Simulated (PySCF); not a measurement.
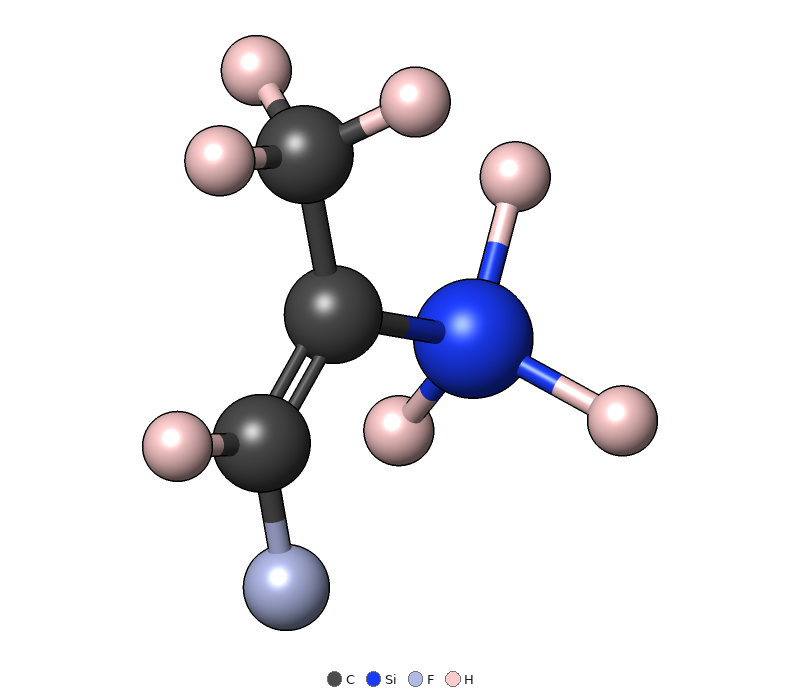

(Drawn from a calculation with PySCF.)

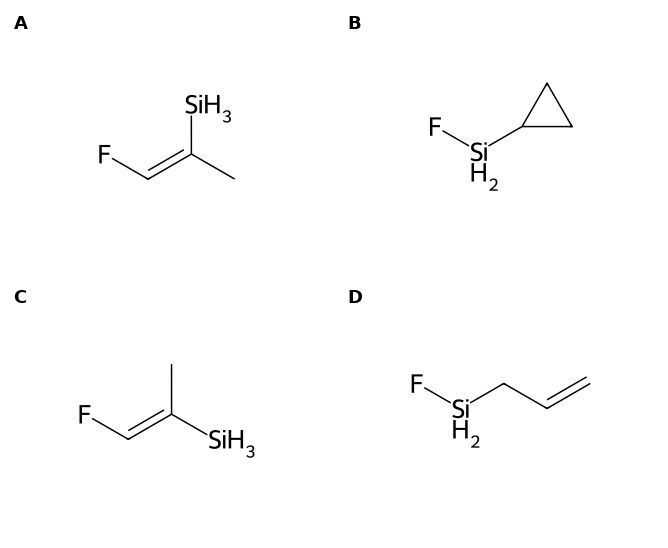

Question: The first picture shows one of the molecules drawn in the second. Which?

Answer: A, `C/C([SiH3])=C/F`.

Timing: 4 timed runs behind this (inputs of 12 atoms) needed 22 to 41 s of wall time each, on one thread (processor not recorded).
